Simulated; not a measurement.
# C8H7ClO (SMILES Cc1ccc(C(=O)Cl)cc1): what the fields show

The calculation's input:

```
crystal:
  periodic: [false, false, false]
  atoms:
    - {symbol: C, position_ang: [1.963836, -1.839567, 0.527204]}
    - {symbol: C, position_ang: [0.901742, -0.826971, 0.238936]}
    - {symbol: C, position_ang: [0.808313, -0.236802, -1.022401]}
    - {symbol: C, position_ang: [-0.178471, 0.683564, -1.303787]}
    - {symbol: C, position_ang: [-1.105032, 1.041493, -0.321986]}
    - {symbol: C, position_ang: [-2.124933, 2.032311, -0.703634]}
    - {symbol: O, position_ang: [-2.230034, 2.550498, -1.764538]}
    - {symbol: Cl, position_ang: [-3.290246, 2.457495, 0.587943]}
    - {symbol: C, position_ang: [-1.019909, 0.461928, 0.938725]}
    - {symbol: C, position_ang: [-0.025164, -0.460472, 1.209751]}
    - {symbol: H, position_ang: [1.735952, -2.788268, 0.031560]}
    - {symbol: H, position_ang: [2.050810, -2.034788, 1.596560]}
    - {symbol: H, position_ang: [2.936522, -1.508329, 0.156559]}
    - {symbol: H, position_ang: [1.524610, -0.505752, -1.791549]}
    - {symbol: H, position_ang: [-0.250462, 1.142299, -2.282080]}
    - {symbol: H, position_ang: [-1.731807, 0.736274, 1.705529]}
    - {symbol: H, position_ang: [0.034295, -0.904902, 2.197212]}
basis:
  gaussian: {orbitals: def2-TZVPP}
hamiltonian: {xc: pbe0, dispersion: d4}
output: {orbitals: {seedname: orbitals}}
```

Launched as:

```sh
dft run in.yaml --threads 2 --pin off --events-out ev --progress --plain --max-ram 32768MiB --backend cuda --devices 0, --max-vram 18GiB
```

Geometry: PBE0-D4/def2-TZVP.

Method: RKS PBE0-D4/def2-TZVPP.

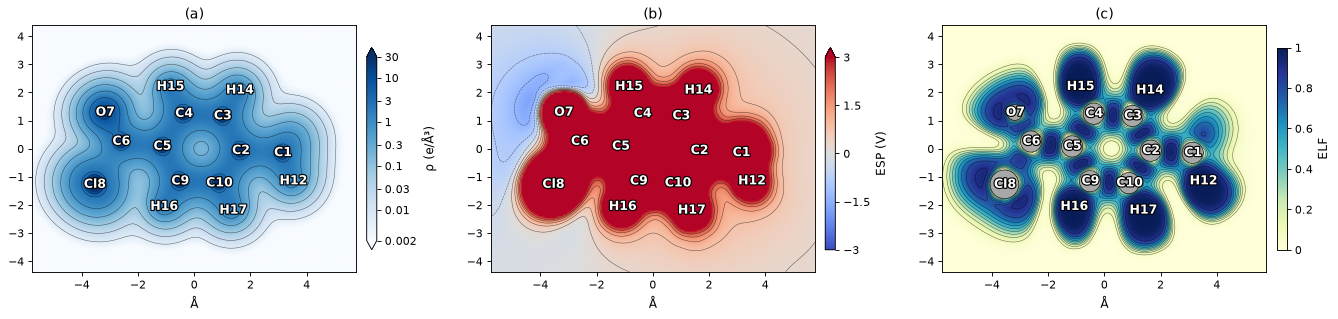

Figure 1. (a) electron density; (b) electrostatic potential; (c) ELF on the plane of atoms C2, C3 and H14. Grey discs cover the atomic cores in the ELF map.

Question: What does the map show?

Answer: Atoms in the plane: C, O, Cl and H. C–O (1.19 Å): ρ is about 3.6 e/Å³ halfway; the ELF peaks at about 0.85 between the atoms; a short, multiple covalent bond. C–C (1.38 Å): ρ is about 2.2 e/Å³ halfway; the ELF peaks at about 0.95 between the atoms (localised, covalent bonding). C–Cl (1.79 Å): ρ is about 1.3 e/Å³ halfway; the ELF peaks at about 0.85 between the atoms: a covalent bond. C–H (1.08 Å): ρ is about 2.1 e/Å³ halfway; the ELF climbs to about 1 towards the hydrogen, as it does in any bond to H; a covalent bond by its length. C–C (1.47 Å): the density is about 1.9 e/Å³ at the midpoint; the ELF peaks at about 0.95 between the atoms: a covalent bond. The ELF also peaks beside Cl8 and O7, away from the bonds: lone-pair regions. In this plane, outside the dense part of the molecule, the potential is most negative (−1.7 V) near O7.

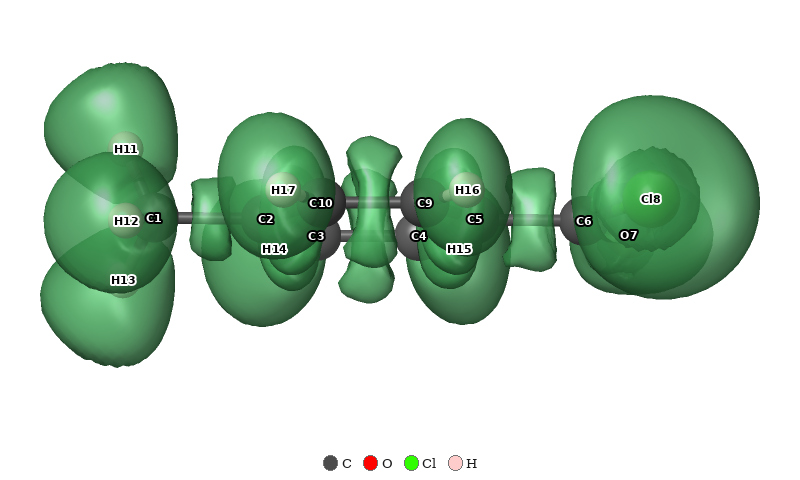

Figure 2. Isosurface of the electron localisation function at 0.75 (green), seen from one side. Only the valence region is drawn (cores and ρ < 0.01 e/Å³ removed).

Question: Where are the electrons localised?

Answer: The ELF exceeds this value in eight regions between bonded C–C atoms (shared pairs), seven regions around hydrogen nuclei, one region on Cl in which the atom's valence shell and bonds are merged and one region on O in which the atom's valence shell and bonds are merged.

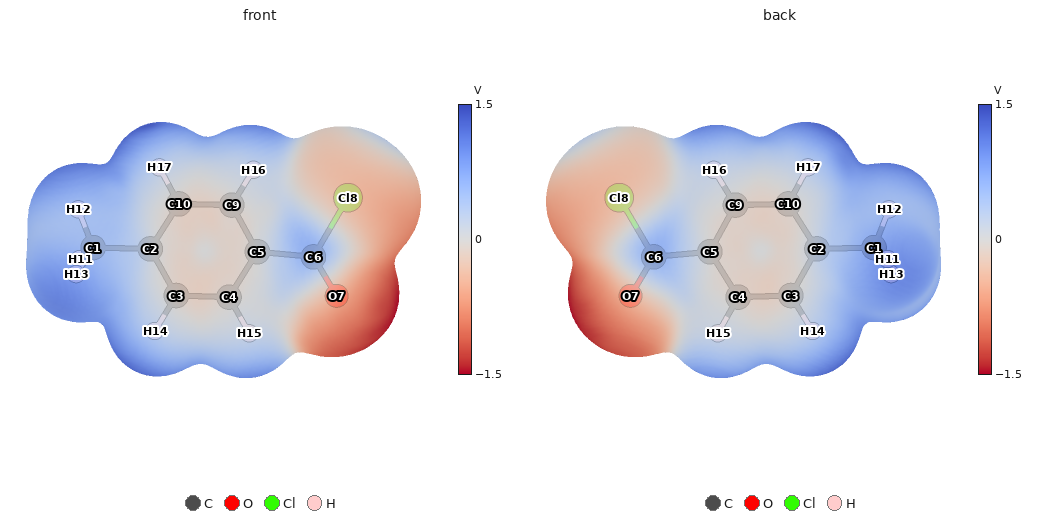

Figure 3. The molecular electrostatic potential painted on the density surface at 0.002 e/bohr³, seen from the front and from behind; the colour scale runs from red (negative) to blue (positive).

Question: Which sites attract a positive test charge, and which a negative one?

Answer: A positive charge is drawn to the negative regions and a negative charge to the positive ones. The most negative region (about −1.5 V) lies over O7, the most positive (about +1.3 V) over H14 and H17. Cl8 shows a σ-hole: about +0.3 V at the tip opposite its bond, against about −0.3 V on its flanks. O7 is a likely acceptor of a hydrogen bond.

Timing: the PBE0-D4/def2-TZVPP single point behind this (17 atoms in its input) took 3.6 s of wall time on one NVIDIA H100 GPU, with 2 threads of AMD EPYC 7R13. The host and GPU were shared, and the program was a development build.
